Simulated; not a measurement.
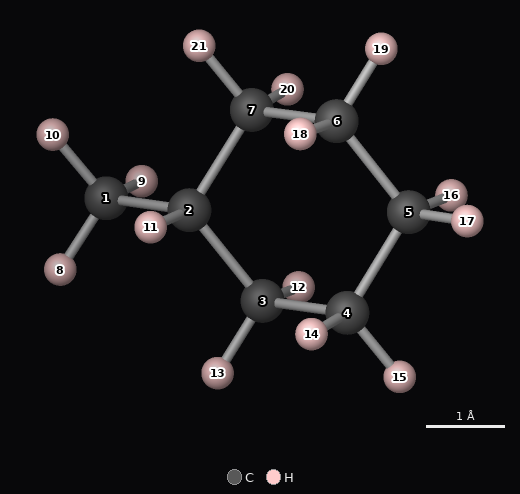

**Figure 1.** The structure as given in the input (ball-and-stick view, seen at a tilt; atoms are numbered from 1 in the order of the input). Bond lengths as drawn: C–C 1.52 to 1.53 Å and C–H 1.09 to 1.10 Å.

# Geometry relaxation, with input and output: C7H14

- system: C7H14 (methylcyclohexane), SMILES CC1CCCCC1
- method: HF/6-31G*, RHF

The geometry comes from this level: PBE0-D4/def2-TZVP. Figures and captions count atoms from 1; the log counts them from 0 in places.

**Input file**
```yaml
crystal:
  periodic: [false, false, false]
  atoms:
    - {symbol: C, position_ang: [2.402080, 0.025690, 0.355040]}
    - {symbol: C, position_ang: [0.992880, 0.143360, -0.198070]}
    - {symbol: C, position_ang: [0.306150, -1.216260, -0.275200]}
    - {symbol: C, position_ang: [-1.115940, -1.112600, -0.807470]}
    - {symbol: C, position_ang: [-1.945650, -0.137610, 0.015840]}
    - {symbol: C, position_ang: [-1.274020, 1.226150, 0.092860]}
    - {symbol: C, position_ang: [0.148660, 1.113610, 0.621710]}
    - {symbol: H, position_ang: [3.013250, -0.649190, -0.250300]}
    - {symbol: H, position_ang: [2.384430, -0.368600, 1.376160]}
    - {symbol: H, position_ang: [2.901930, 0.997670, 0.383670]}
    - {symbol: H, position_ang: [1.056000, 0.541580, -1.221430]}
    - {symbol: H, position_ang: [0.286050, -1.655650, 0.731610]}
    - {symbol: H, position_ang: [0.897640, -1.896420, -0.897230]}
    - {symbol: H, position_ang: [-1.086290, -0.769120, -1.849330]}
    - {symbol: H, position_ang: [-1.588480, -2.099430, -0.819870]}
    - {symbol: H, position_ang: [-2.066800, -0.536610, 1.031030]}
    - {symbol: H, position_ang: [-2.951710, -0.043980, -0.404030]}
    - {symbol: H, position_ang: [-1.251360, 1.673030, -0.909200]}
    - {symbol: H, position_ang: [-1.859110, 1.904300, 0.721410]}
    - {symbol: H, position_ang: [0.122650, 0.761750, 1.662210]}
    - {symbol: H, position_ang: [0.627630, 2.098310, 0.640590]}
basis:
  gaussian: {orbitals: "6-31G*"}
relax: {f_tol: 0.002}
hamiltonian: {xc: hf}
output: {orbitals: {seedname: orbitals}}
```

Run as:
```bash
dft run in.yaml --threads 4 --pin off --max-ram 12180MiB --events-out events.jsonl --progress --plain --runs-dir runs
```

**Log**
```
The last accepted step is kept in runs//last_step.txt (removed where the run ends without a failure and the disk answers)
Functional definition: HF
  name "HF"
  exchange = exact_x
  correlation = 0
1641 factors; integrals over basis functions are off by at most 3.8e-4 eV
mean field evaluation 1: about -7431.3846 eV, gradient 3.6e1 eV
mean field evaluation 2: about -7431.5151 eV, gradient 3.6e1 eV
mean field evaluation 4: about -7435.2530 eV, gradient 4.7e0 eV
mean field evaluation 8: about -7435.3125 eV, gradient 1.5e-1 eV
mean field -7435.31256128 eV, -273.2426967911 hartree, gradient 1.7e-5 eV, S^2 0.000000; 0 other end points of the search recorded, 0 dependent functions left out
the calculation of the forces begins
reference -7435.31256128 eV, -273.2426967911 hartree; 28, 28 occupied and 105, 105 virtual orbitals, 1641 factors
relax step   1: F+E_penalty+E_count = -7435.31256128 eV  Δ(F+E_penalty+E_count) = +0.000e0 eV  max|allowed force component| = 5.253e-1 eV/Å  Δτ_max = 0.0000 Å  (32 SCF iters, accepted)
these checks for a lower state are left out or cut short: starts, cluster_reference, orbital_swaps, neighbouring_geometries, increment
1641 factors; integrals over basis functions are off by at most 3.7e-4 eV
mean field evaluation 16: about -7435.3364 eV, gradient 1.1e-4 eV
mean field -7435.33635830 eV, -273.2435713157 hartree, gradient 1.9e-5 eV, S^2 0.000000; 0 other end points of the search recorded, 0 dependent functions left out
the calculation of the forces begins
reference -7435.33635830 eV, -273.2435713157 hartree; 28, 28 occupied and 105, 105 virtual orbitals, 1641 factors
relax step   2: F+E_penalty+E_count = -7435.33635830 eV  Δ(F+E_penalty+E_count) = -2.380e-2 eV  max|allowed force component| = 2.113e-1 eV/Å  Δτ_max = 0.0224 Å  (29 SCF iters, accepted)
these checks for a lower state are left out or cut short: starts, cluster_reference, orbital_swaps, neighbouring_geometries, increment
1641 factors; integrals over basis functions are off by at most 3.7e-4 eV
mean field -7435.33875736 eV, -273.2436594793 hartree, gradient 1.7e-5 eV, S^2 0.000000; 0 other end points of the search recorded, 0 dependent functions left out
the calculation of the forces begins
reference -7435.33875736 eV, -273.2436594793 hartree; 28, 28 occupied and 105, 105 virtual orbitals, 1641 factors
relax step   3: F+E_penalty+E_count = -7435.33875736 eV  Δ(F+E_penalty+E_count) = -2.399e-3 eV  max|allowed force component| = 3.315e-2 eV/Å  Δτ_max = 0.0048 Å  (23 SCF iters, accepted)
these checks for a lower state are left out or cut short: starts, cluster_reference, orbital_swaps, neighbouring_geometries, increment
1641 factors; integrals over basis functions are off by at most 3.7e-4 eV
mean field -7435.33881712 eV, -273.2436616755 hartree, gradient 8.2e-6 eV, S^2 0.000000; 0 other end points of the search recorded, 0 dependent functions left out
the calculation of the forces begins
reference -7435.33881712 eV, -273.2436616755 hartree; 28, 28 occupied and 105, 105 virtual orbitals, 1641 factors
relax step   4: F+E_penalty+E_count = -7435.33881712 eV  Δ(F+E_penalty+E_count) = -5.976e-5 eV  max|allowed force component| = 1.281e-2 eV/Å  Δτ_max = 0.0022 Å  (23 SCF iters, accepted)
these checks for a lower state are left out or cut short: starts, cluster_reference, orbital_swaps, neighbouring_geometries, increment
1641 factors; integrals over basis functions are off by at most 3.7e-4 eV
mean field evaluation 32: about -7435.2113 eV, gradient 3.0e-1 eV
mean field -7435.33883439 eV, -273.2436623102 hartree, gradient 3.8e-5 eV, S^2 0.000000; 0 other end points of the search recorded, 0 dependent functions left out
the calculation of the forces begins
reference -7435.33883439 eV, -273.2436623102 hartree; 28, 28 occupied and 105, 105 virtual orbitals, 1641 factors
relax step   5: F+E_penalty+E_count = -7435.33883439 eV  Δ(F+E_penalty+E_count) = -1.727e-5 eV  max|allowed force component| = 4.531e-4 eV/Å  Δτ_max = 0.0008 Å  (19 SCF iters, accepted)
```

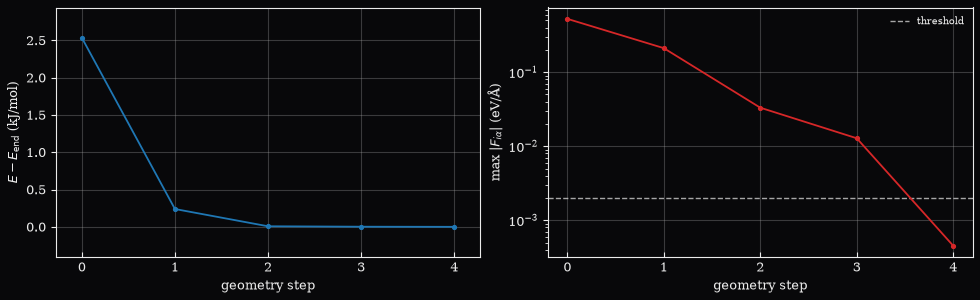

**Figure 2.** Progress of the relaxation, step by step (the first geometry is step 0 here and step 1 in the log).

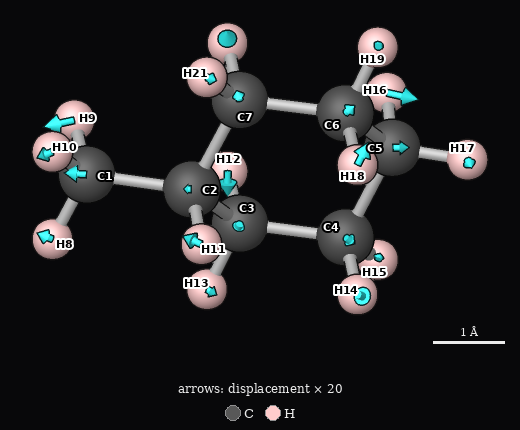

**Figure 3.** The starting structure with the displacements as teal arrows, magnified 20 times (ball-and-stick view, seen at a tilt). The two geometries are laid on each other by the best rigid fit. After 4 geometry steps the energy has fallen by 2.53 kJ/mol. Largest force component: 0.53 eV/Å at the start, 0.00045 eV/Å at the end. The largest move after the best rigid fit is that of H16, 0.025 Å. Largest moves by element: H 0.025 Å, C 0.017 Å. Among the contacts that change: C1–C2 1.518 → 1.529 Å, C2–C3 1.525 → 1.535 Å, C2–H11 1.100 → 1.091 Å, C1–H10 1.093 → 1.086 Å. (Atoms are counted from 1 in the order of the input.)

```
1641 factors; integrals over basis functions are off by at most 3.7e-4 eV
mean field -7435.33883439 eV, -273.2436623102 hartree, gradient 3.8e-5 eV, S^2 0.000000; 1 other end points of the search recorded, 0 dependent functions left out
the calculation of the forces begins
reference -7435.33883439 eV, -273.2436623102 hartree; 28, 28 occupied and 105, 105 virtual orbitals, 1641 factors
Total energy: -7435.33883439 eV, -273.2436623102 hartree
Atom 0 at     2.418415     0.024933     0.359867 Å, force    -0.000137     0.000086    -0.000247 eV/Å
Atom 1 at     0.999227     0.143214    -0.196576 Å, force     0.000278     0.000086    -0.000175 eV/Å
Atom 2 at     0.308746    -1.225123    -0.276457 Å, force    -0.000017     0.000179     0.000104 eV/Å
Atom 3 at    -1.122626    -1.120116    -0.810973 Å, force     0.000033    -0.000036    -0.000349 eV/Å
Atom 4 at    -1.958281    -0.137678     0.013795 Å, force     0.000453    -0.000016     0.000121 eV/Å
Atom 5 at    -1.281696     1.233230     0.094973 Å, force     0.000012     0.000264    -0.000235 eV/Å
Atom 6 at     0.150146     1.121266     0.626811 Å, force     0.000009    -0.000203    -0.000043 eV/Å
Atom 7 at     3.024284    -0.643125    -0.245656 Å, force    -0.000110    -0.000054    -0.000032 eV/Å
Atom 8 at     2.408108    -0.366204     1.374100 Å, force    -0.000249     0.000046    -0.000164 eV/Å
Atom 9 at     2.913802     0.991404     0.383573 Å, force    -0.000117     0.000048     0.000007 eV/Å
Atom 10 at     1.068311     0.538294    -1.210733 Å, force     0.000110    -0.000013     0.000053 eV/Å
Atom 11 at     0.288972    -1.670675     0.717983 Å, force    -0.000090    -0.000329     0.000261 eV/Å
Atom 12 at     0.891195    -1.895883    -0.903547 Å, force    -0.000097    -0.000069    -0.000099 eV/Å
Atom 13 at    -1.095515    -0.786091    -1.847105 Å, force     0.000047    -0.000035     0.000076 eV/Å
Atom 14 at    -1.591410    -2.100589    -0.814211 Å, force     0.000029    -0.000096     0.000080 eV/Å
Atom 15 at    -2.088466    -0.533776     1.019869 Å, force    -0.000179    -0.000088     0.000197 eV/Å
Atom 16 at    -2.953104    -0.040683    -0.412840 Å, force     0.000184     0.000065    -0.000137 eV/Å
Atom 17 at    -1.262404     1.682939    -0.896626 Å, force     0.000046    -0.000019     0.000082 eV/Å
Atom 18 at    -1.861892     1.901028     0.726253 Å, force     0.000022     0.000021     0.000125 eV/Å
Atom 19 at     0.123172     0.782233     1.662256 Å, force    -0.000116     0.000057     0.000410 eV/Å
Atom 20 at     0.621007     2.101382     0.635243 Å, force    -0.000109     0.000106    -0.000032 eV/Å
Dipole moment:    -0.011713     0.004313    -0.013260 e Å
```

**Trajectory as extended XYZ (Å, eV, eV/Å), 5 frames, from step=1 to step=5**
```
21
Properties=species:S:1:pos:R:3:forces:R:3 step=1 energy=-7435.31256
C     2.4021    0.0257    0.3550    0.4832  -0.0488   0.2111
C     0.9929    0.1434   -0.1981    0.0187   0.1986  -0.5124
C     0.3061   -1.2163   -0.2752    0.2797  -0.5253   0.1994
C    -1.1159   -1.1126   -0.8075   -0.2022  -0.2892  -0.4950
C    -1.9457   -0.1376    0.0158   -0.5165  -0.1444   0.2841
C    -1.2740    1.2262    0.0929   -0.2573   0.5196  -0.1838
C     0.1487    1.1136    0.6217    0.2254   0.2856   0.5115
H     3.0133   -0.6492   -0.2503   -0.1253   0.1708   0.1453
H     2.3844   -0.3686    1.3762    0.0424   0.0972  -0.2449
H     2.9019    0.9977    0.3837   -0.0976  -0.2371  -0.0117
H     1.0560    0.5416   -1.2214    0.0190  -0.1048   0.2756
H     0.2861   -1.6557    0.7316   -0.0042   0.0753  -0.2791
H     0.8976   -1.8964   -0.8972   -0.1684   0.1559   0.1468
H    -1.0863   -0.7691   -1.8493   -0.0194  -0.1093   0.2562
H    -1.5885   -2.0994   -0.8199    0.1122   0.2364   0.0040
H    -2.0668   -0.5366    1.0310    0.0028   0.1005  -0.2607
H    -2.9517   -0.0440   -0.4040    0.2390  -0.0228   0.1012
H    -1.2514    1.6730   -0.9092   -0.0205  -0.0931   0.2626
H    -1.8591    1.9043    0.7214    0.1393  -0.1634  -0.1499
H     0.1226    0.7618    1.6622   -0.0080   0.1305  -0.2577
H     0.6276    2.0983    0.6406   -0.1422  -0.2324  -0.0027
21
Properties=species:S:1:pos:R:3:forces:R:3 step=2 energy=-7435.33636
C     2.4148    0.0255    0.3579    0.1648  -0.0291   0.1045
C     0.9982    0.1425   -0.1949   -0.0172   0.0802  -0.2113
C     0.3072   -1.2224   -0.2766    0.1004  -0.1916   0.1039
C    -1.1209   -1.1178   -0.8095   -0.0714  -0.0681  -0.1872
C    -1.9548   -0.1376    0.0141   -0.1636  -0.0545   0.1128
C    -1.2797    1.2307    0.0945   -0.0874   0.1667  -0.0969
C     0.1490    1.1192    0.6248    0.0820   0.0832   0.2096
H     3.0234   -0.6435   -0.2466   -0.0432   0.0323   0.0181
H     2.4066   -0.3663    1.3740   -0.0034   0.0223  -0.0584
H     2.9129    0.9922    0.3830   -0.0382  -0.0409  -0.0101
H     1.0663    0.5386   -1.2119   -0.0012  -0.0323   0.0837
H     0.2869   -1.6692    0.7201   -0.0030   0.0372  -0.0704
H     0.8913   -1.8975   -0.9009   -0.0373   0.0542   0.0212
H    -1.0936   -0.7818   -1.8476   -0.0008  -0.0168   0.0730
H    -1.5912   -2.0994   -0.8183    0.0322   0.0532   0.0214
H    -2.0836   -0.5345    1.0226    0.0152   0.0277  -0.0692
H    -2.9535   -0.0425   -0.4083    0.0641   0.0015   0.0072
H    -1.2600    1.6804   -0.8997    0.0005  -0.0365   0.0655
H    -1.8617    1.9029    0.7224    0.0392  -0.0497  -0.0182
H     0.1214    0.7795    1.6627   -0.0018   0.0193  -0.0772
H     0.6210    2.1008    0.6383   -0.0297  -0.0584  -0.0221
21
Properties=species:S:1:pos:R:3:forces:R:3 step=3 energy=-7435.33876
C     2.4169    0.0249    0.3598    0.0251   0.0041  -0.0061
C     0.9985    0.1434   -0.1972    0.0072  -0.0123   0.0331
C     0.3088   -1.2253   -0.2760   -0.0051   0.0102  -0.0120
C    -1.1221   -1.1196   -0.8112   -0.0075  -0.0159   0.0020
C    -1.9578   -0.1377    0.0140    0.0011   0.0000   0.0001
C    -1.2811    1.2330    0.0945   -0.0092   0.0095   0.0117
C     0.1502    1.1211    0.6273   -0.0044  -0.0001  -0.0159
H     3.0229   -0.6429   -0.2458    0.0041  -0.0041  -0.0030
H     2.4079   -0.3662    1.3740   -0.0098  -0.0006  -0.0002
H     2.9125    0.9911    0.3833    0.0034   0.0054   0.0007
H     1.0675    0.5384   -1.2113    0.0000   0.0001  -0.0002
H     0.2892   -1.6712    0.7183   -0.0036   0.0063   0.0019
H     0.8914   -1.8962   -0.9026    0.0025  -0.0011  -0.0068
H    -1.0952   -0.7854   -1.8472    0.0051   0.0040  -0.0001
H    -1.5906   -2.1000   -0.8154   -0.0066  -0.0062   0.0025
H    -2.0876   -0.5338    1.0201    0.0036  -0.0009   0.0030
H    -2.9529   -0.0412   -0.4116   -0.0037   0.0024  -0.0068
H    -1.2620    1.6825   -0.8971    0.0055  -0.0023  -0.0025
H    -1.8611    1.9014    0.7250   -0.0071   0.0022   0.0057
H     0.1234    0.7824    1.6628   -0.0027  -0.0063  -0.0030
H     0.6212    2.1010    0.6362    0.0020   0.0057  -0.0042
21
Properties=species:S:1:pos:R:3:forces:R:3 step=4 energy=-7435.33882
C     2.4191    0.0250    0.3599   -0.0064  -0.0017   0.0033
C     0.9996    0.1431   -0.1961   -0.0128   0.0025  -0.0089
C     0.3085   -1.2251   -0.2765    0.0051  -0.0032   0.0029
C    -1.1229   -1.1203   -0.8110    0.0052   0.0099   0.0018
C    -1.9585   -0.1377    0.0138    0.0001   0.0002  -0.0006
C    -1.2820    1.2334    0.0950    0.0064  -0.0079  -0.0050
C     0.1499    1.1212    0.6267    0.0048   0.0010   0.0045
H     3.0250   -0.6431   -0.2457   -0.0020   0.0000  -0.0009
H     2.4089   -0.3661    1.3740    0.0012  -0.0010   0.0027
H     2.9145    0.9915    0.3835   -0.0020   0.0004  -0.0008
H     1.0687    0.5381   -1.2102    0.0009   0.0024  -0.0060
H     0.2886   -1.6706    0.7178    0.0001  -0.0030   0.0034
H     0.8910   -1.8958   -0.9036    0.0003  -0.0016  -0.0008
H    -1.0957   -0.7860   -1.8470   -0.0009   0.0004  -0.0029
H    -1.5918   -2.1007   -0.8145    0.0017  -0.0001   0.0019
H    -2.0885   -0.5338    1.0199   -0.0007  -0.0008   0.0020
H    -2.9533   -0.0408   -0.4127   -0.0015   0.0001  -0.0006
H    -1.2626    1.6828   -0.8966   -0.0010   0.0015  -0.0024
H    -1.8623    1.9013    0.7261    0.0017  -0.0010   0.0015
H     0.1228    0.7823    1.6621   -0.0001   0.0000   0.0045
H     0.6208    2.1013    0.6352    0.0000   0.0018   0.0005
21
Properties=species:S:1:pos:R:3:forces:R:3 step=5 energy=-7435.33883
C     2.4184    0.0249    0.3599   -0.0001   0.0001  -0.0002
C     0.9992    0.1432   -0.1966    0.0003   0.0001  -0.0002
C     0.3087   -1.2251   -0.2765    0.0000   0.0002   0.0001
C    -1.1226   -1.1201   -0.8110    0.0000   0.0000  -0.0003
C    -1.9583   -0.1377    0.0138    0.0005   0.0000   0.0001
C    -1.2817    1.2332    0.0950    0.0000   0.0003  -0.0002
C     0.1501    1.1213    0.6268    0.0000  -0.0002   0.0000
H     3.0243   -0.6431   -0.2457   -0.0001  -0.0001   0.0000
H     2.4081   -0.3662    1.3741   -0.0002   0.0000  -0.0002
H     2.9138    0.9914    0.3836   -0.0001   0.0000   0.0000
H     1.0683    0.5383   -1.2107    0.0001   0.0000   0.0001
H     0.2890   -1.6707    0.7180   -0.0001  -0.0003   0.0003
H     0.8912   -1.8959   -0.9035   -0.0001  -0.0001  -0.0001
H    -1.0955   -0.7861   -1.8471    0.0000   0.0000   0.0001
H    -1.5914   -2.1006   -0.8142    0.0000  -0.0001   0.0001
H    -2.0885   -0.5338    1.0199   -0.0002  -0.0001   0.0002
H    -2.9531   -0.0407   -0.4128    0.0002   0.0001  -0.0001
H    -1.2624    1.6829   -0.8966    0.0000   0.0000   0.0001
H    -1.8619    1.9010    0.7263    0.0000   0.0000   0.0001
H     0.1232    0.7822    1.6623   -0.0001   0.0001   0.0004
H     0.6210    2.1014    0.6352   -0.0001   0.0001   0.0000
```

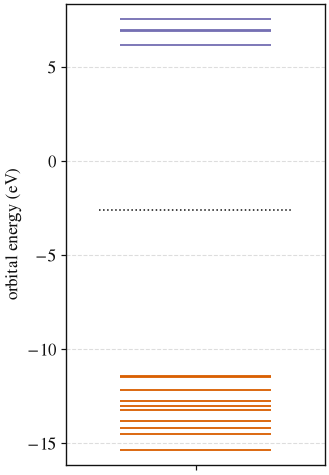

**Figure 4.** Orbital energies near the frontier; the dotted line parts filled from empty levels, and levels within 0.02 eV of each other stand side by side. Highest filled −11.40 eV, lowest empty 6.17 eV, 17.57 eV apart.

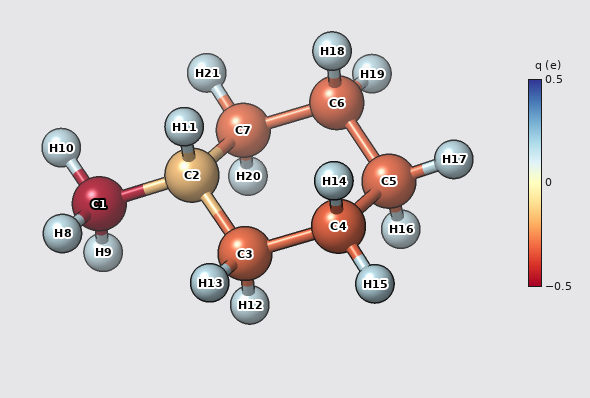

**Figure 5.** Mulliken charges, as the colour of each atom (ball-and-stick view, seen at a tilt; atoms are numbered from 1 in the order of the input). By element: C −0.47 to −0.16 and H +0.15 to +0.16 e.

**Key numbers**

```tsv
quantity	value
outcome	converged
total energy	−273.243662 hartree
basis functions	133
largest force	0.000 eV/Å
SCF solution under orbital rotations	stable
HOMO	−11.40 eV
LUMO	6.17 eV
dipole moment	0.09 D
hardware	4 threads of AMD EPYC (Zen 3), 24 GiB of memory available, shared host
wall time	10 s (CPU time 37 s)
peak memory	0.4 GiB
```
